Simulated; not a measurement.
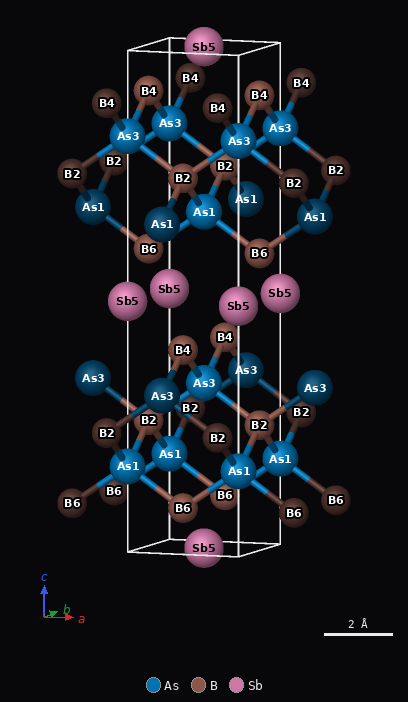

The input geometry (ball-and-stick view of the cell 2 times as large as that of the calculation, set on its symmetry axes, seen slightly off an axis; neighbours outside the cell are drawn fainter; atoms are numbered from 1 in the order of the input). An atom can appear more than once, as a periodic image.

Band-structure calculation of SbB$_{3}$As$_{2}$ (part 1 of 2)

SbB$_{3}$As$_{2}$ (6 atoms in the cell), computed with DFT, PBE with spin-orbit coupling, plane waves, PAW.

The structure was built on a prototype by a generator; it need not be a known phase. The geometry comes from this level: r2SCAN. Figures and captions count atoms from 1; the log counts them from 0 in places.

**Log**
```
basis.fft_grid_basis auto: the FFT boxes are laid along the combinations [[1, -1, 0], [0, 1, 0], [1, 0, 1]] of the cell's own vectors, 4.938, 7.833 and 3.491 Å long. The dense box has 36×54×24 points. Along the cell's own vectors, as sized, it would have 54×54×54, 3.38 times as many. Of the 8 symmetry operations that the crystal satisfies within crystal.symmetry.tolerance (time reversal apart; of a slab, those that keep its plane) the dense box along the cell's own vectors carries 8, and the one as laid loses 7 of those. basis.fft_grid_basis: typed keeps the cell's own vectors: state it where this run's energies or levels are differenced outside the engine with another run's, or held beside a run that keeps those vectors. Those combinations have planes normal to reciprocal vector 3, as the cell's own vectors have. Each planar average written beside output.write_density, output.write_potential has a row for each plane of the box: 24. The volumetric files lie along those combinations, not along the cell's own vectors: a cube or XSF file states them, and fields.json those of NumPy files.
scf.n_extra_bands = 10 over 54 filled bands (N_el = 54.0): the run solves 64 bands
Engine: dft, aarch64-unknown-linux-gnu
Pseudopotentials: kind: paw_fr
Pseudopotential: As, paw_fr, valence charge 15, recommended cutoff 420 eV (normal), As.paw#standard-fr
Pseudopotential: B, paw_fr, valence charge 3, recommended cutoff 420 eV (normal), B.paw#standard-fr
Pseudopotential: Sb, paw_fr, valence charge 15, recommended cutoff 420 eV (normal), Sb.paw#standard-fr
Functional definition: PBE
  parameter kappa = 0.804
  parameter beta = 0.06672455060314922
  exchange = pbe_x(kappa = kappa, mu = beta*pi^2/3)
  correlation = pbe_c(beta = beta)
non-collinear run that drives no moment, with spin-orbit: no starting moment large enough to seed its density (crystal.atoms[].spin), no starting occupations that ask for one, no magnetisation constraint and no magnetic field, so the semilocal B_xc is pinned to zero
Crystal: 6 atoms, lattice volume = 90.612 Å³
Basis set: ecut = 420 eV, 1761 PW (Γ), FFT grids on a1−a2, a2, a1+a3, exchange–correlation on 72×108×48 points (8 copies of the dense FFT grid, shifted against one another)
Bands: 64, of which v1, the nominal top of the filled ones, is band 54 counted from 1 (53 counted from 0)
Symmetry: 8 space group operations + 8 with time reversal
Magnetic group: BNS 119.316 (UNI 976), of the structure as read, at distance tolerance 4.5e-5 Å
k-points: 102 of 1000 (time reversal used)
Projection manifold: j_resolved (fully-relativistic pseudo-atomic orbitals)
Non-local potential: As, projectors of the file, l = 0: 2, l = 1: 4, l = 2: 6, l = 3: 2
Non-local potential: B, projectors of the file, l = 0: 2, l = 1: 4, l = 2: 2
Non-local potential: Sb, projectors of the file, l = 0: 2, l = 1: 4, l = 2: 4, l = 3: 4
PAW form: soft (Blöchl's): semilocal exchange-correlation on the pseudo side does not see the compensation charge
PAW one-centre angular grid: As, 590 points (default); XC on 64 Gauss nodes
PAW one-centre angular grid: B, 110 points (default); XC on 64 Gauss nodes
PAW one-centre angular grid: Sb, 590 points (default); XC on 96 Gauss nodes
Initial density: superposition of atomic densities (chi_scale 0.1, normalization cell, long waves kept (reshape's long-wave potential 0.10 eV rms))
Initial wavefunctions: pseudopotential atomic-orbital guess
Functional: x = pbe(κ = 0.804, μ = 0.2195149727645171), c = pbe(β = 0.06672455060314922)
SCF iter   1: F=—  HF=-16668.393141 eV  |F-HF|=—  |Δ(HF+E_count)|=         —  Δρ=7.53e-2  dr2=7.33e0  dr2_m=0.00e0 (ungated)  ethr=3.10e-3  |M|=0.00e0 ∫|m|=0.00e0 μB  |m|>n=0.0e0 m-floor=0.0e0 τ_xc=0.0e0  β_m=0.30  ⟨swp⟩=6.5  Hψ=29826  notcnv=0
preconditioner: auto → Resta (q_TF=auto, 2.503 Å⁻¹)  ε∞=4.9  [insulator: Δε(μ)=1.520 eV  Ē_g=9.712 eV  σ=0.020 eV  W_gap=1.00  n_scr=20 (ndim 8)  ℏωp=19.1 eV  f_vac=0.000  D(μ)=0.00/eV (n_scr^D=0)  ε∞_Penn≈4.9]
spin=Noncollinear: Resta preconditioning applied to the charge; magnetization (m_x, m_y, m_z) channels mix plain (no charge-response kernel on spin).
SCF iter   2: F=—  HF=-16666.996866 eV  |F-HF|=—  |Δ(HF+E_count)|=    1.40e0  Δρ=4.77e-2  dr2=2.80e0  dr2_m=0.00e0 (ungated)  ethr=3.10e-3  |M|=0.00e0 ∫|m|=0.00e0 μB  |m|>n=0.0e0 m-floor=0.0e0 τ_xc=0.0e0  β_m=0.53  ⟨swp⟩=2.9  Hψ=10300  notcnv=0  defer=432
SCF iter   3: F=—  HF=-16666.225337 eV  |F-HF|=—  |Δ(HF+E_count)|=   7.72e-1  Δρ=1.15e-2  dr2=1.30e-1  dr2_m=0.00e0 (ungated)  ethr=3.10e-3  |M|=0.00e0 ∫|m|=0.00e0 μB  |m|>n=0.0e0 m-floor=0.0e0 τ_xc=0.0e0  β_m=0.71  ⟨swp⟩=3.2  Hψ=9742  notcnv=0  defer=432
SCF iter   4: F=—  HF=-16666.214685 eV  |F-HF|=—  |Δ(HF+E_count)|=   1.07e-2  Δρ=2.81e-3  dr2=9.51e-3  dr2_m=0.00e0 (ungated)  ethr=2.41e-4  |M|=0.00e0 ∫|m|=0.00e0 μB  |m|>n=0.0e0 m-floor=0.0e0 τ_xc=0.0e0  β_m=0.69  ⟨swp⟩=3.3  Hψ=10765  notcnv=0  defer=438
SCF iter   5: F=—  HF=-16666.215568 eV  |F-HF|=—  |Δ(HF+E_count)|=   8.84e-4  Δρ=1.04e-3  dr2=8.28e-4  dr2_m=0.00e0 (ungated)  ethr=1.76e-5  |M|=0.00e0 ∫|m|=0.00e0 μB  |m|>n=0.0e0 m-floor=0.0e0 τ_xc=0.0e0  β_m=0.84  ⟨swp⟩=2.0  Hψ=12214  notcnv=0  defer=440
SCF iter   6: F=—  HF=-16666.216688 eV  |F-HF|=—  |Δ(HF+E_count)|=   1.12e-3  Δρ=2.78e-4  dr2=5.38e-5  dr2_m=0.00e0 (ungated)  ethr=1.53e-6  |M|=0.00e0 ∫|m|=0.00e0 μB  |m|>n=0.0e0 m-floor=0.0e0 τ_xc=0.0e0  β_m=0.92  ⟨swp⟩=3.0  Hψ=11160  notcnv=0  defer=440
SCF iter   7: F=—  HF=-16666.216712 eV  |F-HF|=—  |Δ(HF+E_count)|=   2.45e-5  Δρ=3.66e-5  dr2=9.05e-7  dr2_m=0.00e0 (ungated)  ethr=9.95e-8  |M|=0.00e0 ∫|m|=0.00e0 μB  |m|>n=0.0e0 m-floor=0.0e0 τ_xc=0.0e0  β_m=0.96  ⟨swp⟩=2.0  Hψ=11678  notcnv=0  defer=440
SCF iter   8: F=—  HF=-16666.216714 eV  |F-HF|=—  |Δ(HF+E_count)|=   1.92e-6  Δρ=8.73e-6  dr2=1.14e-7  dr2_m=0.00e0 (ungated)  ethr=1.85e-10  |M|=0.00e0 ∫|m|=0.00e0 μB  |m|>n=0.0e0 m-floor=0.0e0 τ_xc=0.0e0  β_m=0.92  ⟨swp⟩=17.3  Hψ=51071  notcnv=0
SCF iter   9: F=-16666.216714 eV  HF=-16666.216714 eV  |F-HF|=1.07e-8  |Δ(HF+E_count)|=   3.34e-8  Δρ=2.91e-6  dr2=1.09e-8  dr2_m=0.00e0 (ungated)  ethr=1.85e-10  |M|=0.00e0 ∫|m|=0.00e0 μB  |m|>n=0.0e0 m-floor=0.0e0 τ_xc=0.0e0  ⟨swp⟩=8.0  Hψ=35776  notcnv=0
SCF 1 converged in 9 iterations: F = -16666.216714 eV  dr2 = 1.09e-8
  greatest PAW one-centre occupation: 0.999 electrons in one spin orbital (limit 2), on the As atom at site 2 (counted from 0), in its partial waves of l = 2
```

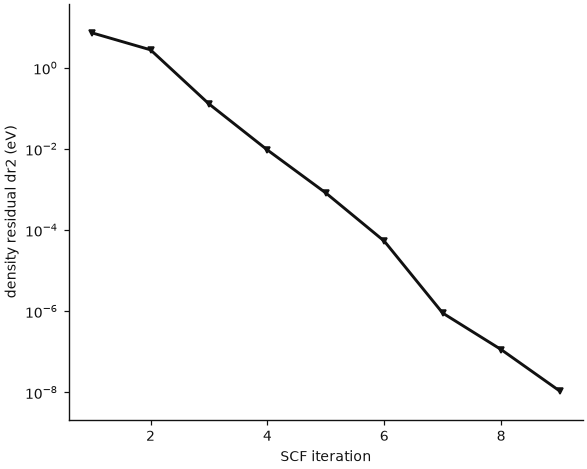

Convergence of the self-consistent field: density residual dr2 against the SCF iteration. The residual falls at every step.

```
NSCF: frozen V_eff on 10 k-points
SCF converged after 9 iterations
Magnetization: |M| = 0.0000 μB,  M = (+0.0000, +0.0000, +0.0000) μB
Absolute magnetization: 0.0000 μB (∫|m|)
  site 0: m = (+0.0000, +0.0000, +0.0000) μB, |m| = 0.0000 μB  (R = 0.87 Å)
  site 1: m = (+0.0000, +0.0000, +0.0000) μB, |m| = 0.0000 μB  (R = 0.87 Å)
  site 2: m = (+0.0000, +0.0000, +0.0000) μB, |m| = 0.0000 μB  (R = 0.87 Å)
  site 3: m = (+0.0000, +0.0000, +0.0000) μB, |m| = 0.0000 μB  (R = 0.87 Å)
  site 4: m = (+0.0000, +0.0000, +0.0000) μB, |m| = 0.0000 μB  (R = 0.92 Å)
  site 5: m = (+0.0000, +0.0000, +0.0000) μB, |m| = 0.0000 μB  (R = 0.87 Å)
Free energy (F): -16666.216714 eV
Harris-Foulkes:  -16666.216714 eV  (|F-HF|=1.07e-8)
Internal energy: -16666.216714 eV  (E = F + TS)
E sigma→0 (E₀):  -16666.216714 eV
Fermi energy:    11.457773 eV
--- Per-component energies (eV) ---
  E_band       = -572.150581
  E_kinetic    = 558.126105
  E_local      = -5041.640599  (includes V_loc(G=0)·N_el)
  E_nonlocal   = -937.508445
  E_hartree    = 2633.857023
  E_xc         = -392.476882
  E_vxc        = -368.539322  (∫ρ·V_xc dr)
  E_paw        = -8491.595567  (= ΣΔE_a)
  E_vpaw       = -50.303142  (= ΣTr[D̂ρ^β])
  E_aug_tail   = 0.000008  (compensation charges beyond the density's cutoff)
  E_ewald      = -4994.978358
  E_smearing   = -0.000000  (= −TS)
  E_closure    = -0.000000  (closes the sum)
  Σ components = -16666.216714   (vs F -16666.216714, Δ=0.00e0)
--- Forces (eV/Å), atoms counted from 1 ---
  atom   1  As    -0.00000000     0.00000000    -0.00208602
  atom   2  B      0.00000000    -0.00000000    -0.00000000
  atom   3  As    -0.00000000    -0.00000000     0.00208602
  atom   4  B      0.00000000     0.00000000    -0.02622834
  atom   5  Sb    -0.00000000     0.00000000     0.00000000
  atom   6  B      0.00000000    -0.00000000     0.02622834
  max |Σ_I F_I| component: 4.03e-17 eV/Å
--- Stress (GPa, compression-positive) ---
        1.782840       0.000000      -0.000000
        0.000000       1.782840       0.000000
       -0.000000       0.000000       1.788010
  P = ⅓ Tr σ = 1.7846 GPa (17.846 kbar)
--- Band table (eV; the first three rows and the last of 102) ---
  k-point 0: bands = ["-25.5249", "-25.5249", "-25.5225", "-25.5225", "-25.5183", "-25.5183", "-25.5173", "-25.5173", "-24.8030", "-24.8030", "-24.8004", "-24.8004", "-24.7938", "-24.7938", "-24.7937", "-24.7937", "-24.7886", "-24.7886", "-24.7861", "-24.7861", "-18.7855", "-18.7855", "-18.7524", "-18.7524", "-17.5692", "-17.5692", "-17.5203", "-17.5203", "-17.5133", "-17.5133", "-3.9655", "-3.9655", "-1.9507", "-1.9507", "-1.2278", "-1.2278", "4.9044", "4.9044", "5.2246", "5.2246", "7.1015", "7.1015", "7.2300", "7.2300", "7.7845", "7.7845", "7.9900", "7.9900", "10.7294", "10.7294", "10.9978", "10.9978", "11.0902", "11.0902", "11.9102", "11.9102", "11.9486", "11.9486", "13.4529", "13.4529", "13.8541", "13.8541", "13.8861", "13.8861"]
  k-point 1: bands = ["-25.5250", "-25.5243", "-25.5226", "-25.5224", "-25.5184", "-25.5176", "-25.5171", "-25.5169", "-24.8026", "-24.8026", "-24.8005", "-24.7997", "-24.7941", "-24.7940", "-24.7935", "-24.7930", "-24.7883", "-24.7882", "-24.7865", "-24.7861", "-18.7846", "-18.7821", "-18.7533", "-18.7512", "-17.5669", "-17.5635", "-17.5227", "-17.5224", "-17.5133", "-17.5108", "-3.7623", "-3.7623", "-1.8033", "-1.8014", "-1.0423", "-1.0410", "4.5462", "4.6147", "4.8844", "4.9393", "6.6248", "6.7099", "6.9749", "6.9808", "7.4375", "7.5938", "7.7957", "7.8412", "9.8827", "9.8967", "10.1370", "10.1496", "10.2447", "10.2914", "12.8833", "12.9223", "12.9444", "12.9754", "13.5260", "13.5268", "14.1407", "14.1699", "14.6358", "14.6479"]
  k-point 2: bands = ["-25.5247", "-25.5236", "-25.5226", "-25.5224", "-25.5178", "-25.5171", "-25.5164", "-25.5159", "-24.8019", "-24.8015", "-24.8000", "-24.7988", "-24.7943", "-24.7940", "-24.7930", "-24.7918", "-24.7877", "-24.7874", "-24.7866", "-24.7862", "-18.7799", "-18.7759", "-18.7536", "-18.7504", "-17.5574", "-17.5515", "-17.5288", "-17.5278", "-17.5110", "-17.5070", "-3.1636", "-3.1635", "-1.4010", "-1.3978", "-0.5103", "-0.5075", "3.8487", "3.9395", "4.1476", "4.2101", "5.6766", "5.7483", "5.9877", "6.0645", "7.6792", "7.7097", "7.7565", "7.7739", "8.3110", "8.3304", "8.7960", "8.8681", "8.9784", "9.0889", "12.7305", "12.7320", "14.6649", "14.6655", "14.8784", "14.8935", "15.2487", "15.2802", "15.6434", "15.6643"]
  k-point 101: bands = ["-25.5249", "-25.5249", "-25.5225", "-25.5225", "-25.5182", "-25.5182", "-25.5173", "-25.5173", "-24.8030", "-24.8030", "-24.8004", "-24.8004", "-24.7938", "-24.7938", "-24.7938", "-24.7938", "-24.7886", "-24.7886", "-24.7861", "-24.7861", "-18.7855", "-18.7855", "-18.7524", "-18.7524", "-17.5692", "-17.5692", "-17.5203", "-17.5203", "-17.5133", "-17.5133", "-3.6529", "-3.6529", "-3.0141", "-3.0141", "0.2575", "0.2575", "2.5452", "2.5452", "6.7812", "6.7812", "6.9365", "6.9365", "8.4464", "8.4464", "8.6436", "8.6436", "8.8486", "8.8486", "8.9407", "8.9407", "9.6513", "9.6513", "9.8946", "9.8946", "11.9473", "11.9473", "12.1394", "12.1394", "13.0142", "13.0142", "13.1702", "13.1702", "15.7182", "15.7182"]
```

Timing: the run behind this (6 atoms in its input) took 87 s of wall time on 4 threads of Arm Neoverse V2, with a peak memory of 1.5 GiB. Command: `dft run input.yaml --threads 4 --pin off --max-ram 6451MiB --backend cpu --events-out ev --progress --plain --runs-dir out`. The host was shared, so the time is rough. The program was a development build.
